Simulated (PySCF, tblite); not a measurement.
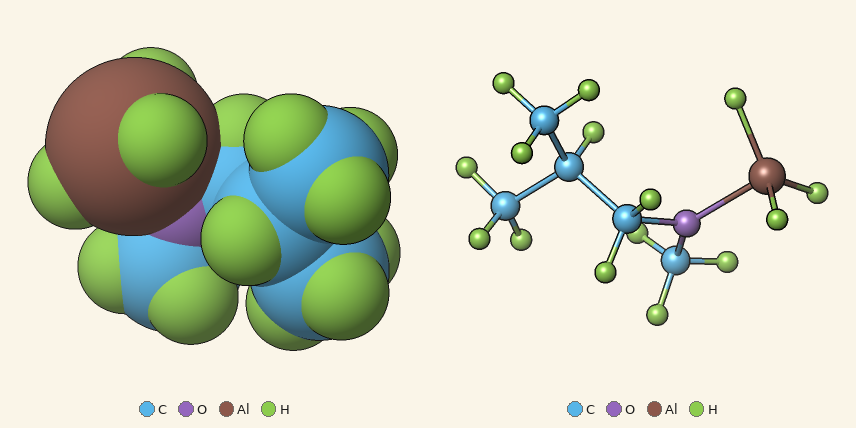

The same structure drawn twice, from different directions.

The computed structure is the end point of a GFN2-xTB optimisation. A GFN2-xTB frequency run at this geometry shows a minimum.

**What is the molecular formula?**

C5H15AlO, 22 atoms: 5 carbon, 15 hydrogen, 1 aluminium and 1 oxygen.

**How many bonds of each kind are drawn?**

12 C–H, 3 C–C, 3 Al–H, 2 C–O, 1 Al–O.

**Which point group does it belong to?**

C1.

**Give a SMILES string for it.**

CC(C)C[O+](C)[AlH3-]

The parts below concern this one geometry. Atoms keep their numbers from picture to picture.

Dipole moment

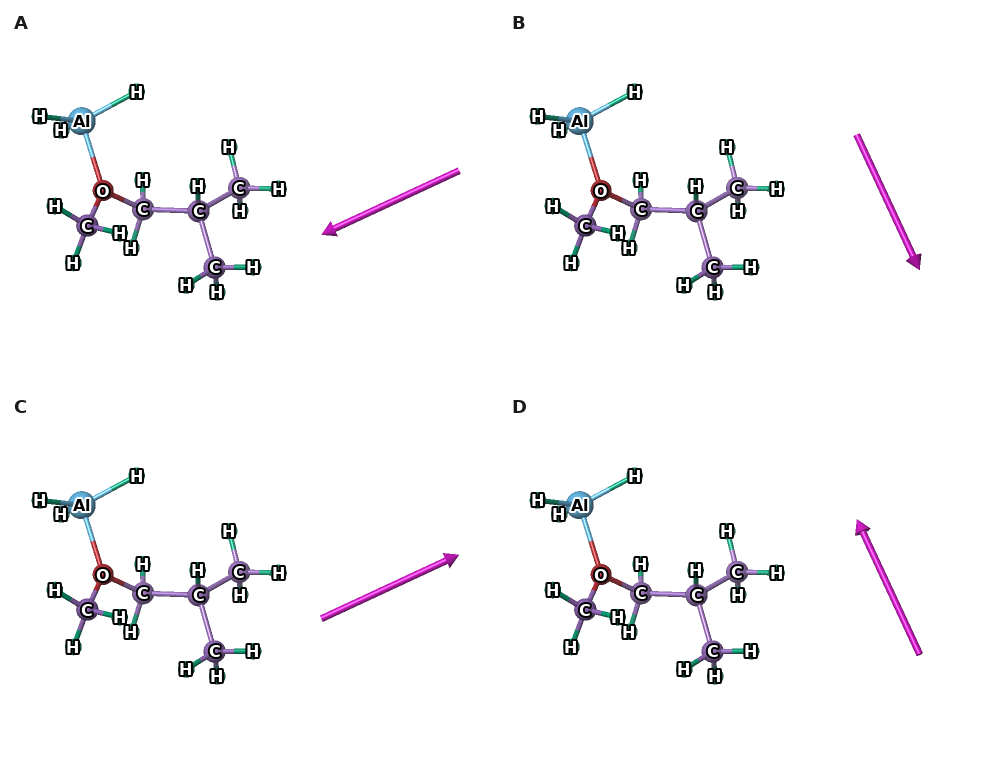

The same molecule four times, each with an arrow. A GFN2-xTB frequency run at this geometry shows a minimum. Level of theory: PBE0/pcSseg-1, gas phase (PySCF 2.14.0).

**Which arrow points along the dipole moment, from the negative to the positive end?**

B. The dipole moment is 5.42 D.

Charges

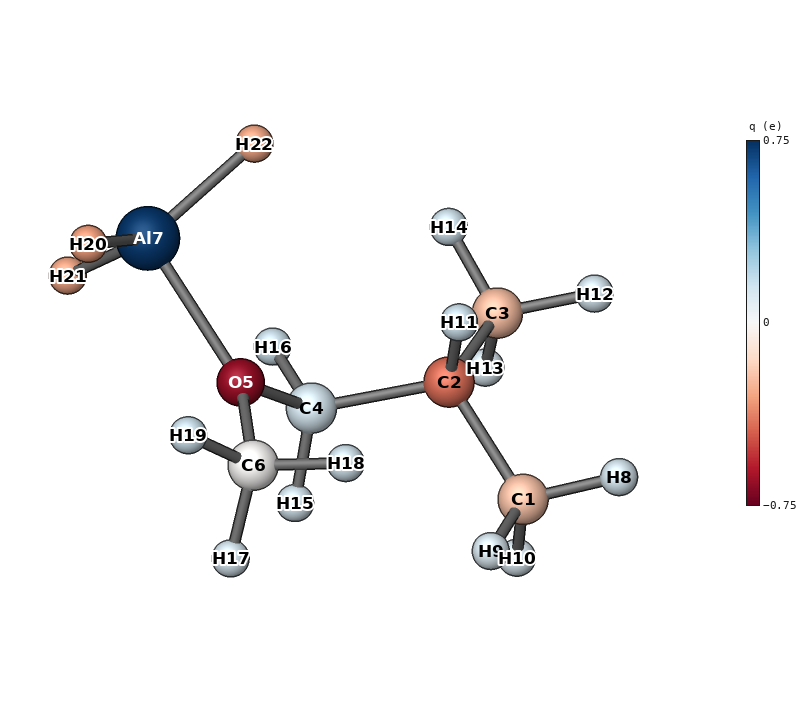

Atoms are coloured by their Mulliken charges. A GFN2-xTB frequency run at this geometry shows a minimum. Level of theory: PBE0/pcSseg-1, gas phase (PySCF 2.14.0).

Give the Mulliken charges atom by atom.

| atom | value (e) |
| --- | --- |
| C1 | −0.22 |
| C2 | −0.42 |
| C3 | −0.23 |
| C4 | 0.13 |
| O5 | −0.65 |
| C6 | −0.01 |
| Al7 | 0.73 |
| H8 | 0.12 |
| H9 | 0.11 |
| H10 | 0.11 |
| H11 | 0.15 |
| H12 | 0.12 |
| H13 | 0.11 |
| H14 | 0.14 |
| H15 | 0.13 |
| H16 | 0.15 |
| H17 | 0.12 |
| H18 | 0.13 |
| H19 | 0.15 |
| H20 | −0.31 |
| H21 | −0.29 |
| H22 | −0.29 |

Quadrupole coupling

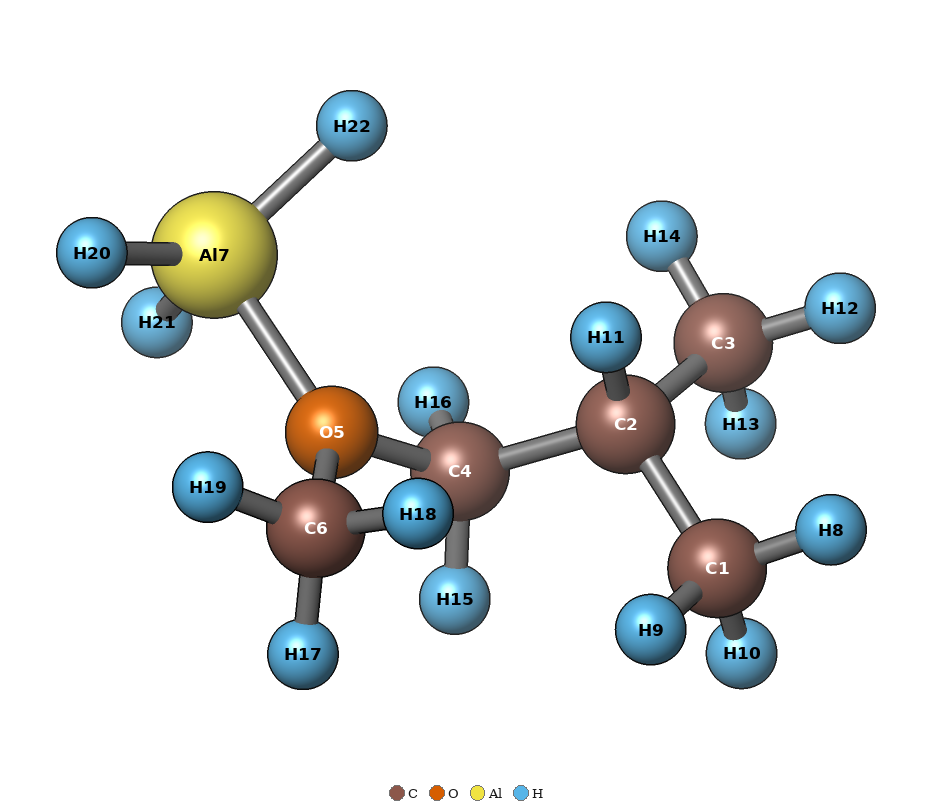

A GFN2-xTB frequency run at this geometry shows a minimum. Electric field gradients from the ground-state density, PBE0/pcSseg-1 (PySCF 2.14.0), non-relativistic apart from any core potentials.

Give the largest field-gradient component, the quadrupole coupling constant and the asymmetry for 17O at O5 (Q = −25.6 mb), 27Al at Al7 (Q = 146.6 mb), 2H at H8 (Q = 2.86 mb), 2H at H9 (Q = 2.86 mb).

| atom | V_zz (a.u.) | e²qQ/h (MHz) | η |
| --- | --- | --- | --- |
| O5 | −2.055 | 12.36 | 0.70 |
| Al7 | 0.940 | 32.4 | 0.06 |
| H8 | 0.315 | 0.212 | 0.02 |
| H9 | 0.317 | 0.213 | 0.03 |

Mulliken values depend strongly on the basis set and can even reverse the polarity of a bond. The geometry is semi-empirical. Around Al such bond lengths and angles can be off by a tenth of an ångström or more and by several degrees, and values that hang on the shape move with them.

Wall times with 22 atoms in the input: PBE0/pcSseg-1 NMR shielding in PySCF, 63 s, on one thread of Arm Neoverse N1. The hosts were shared, so the times are rough.
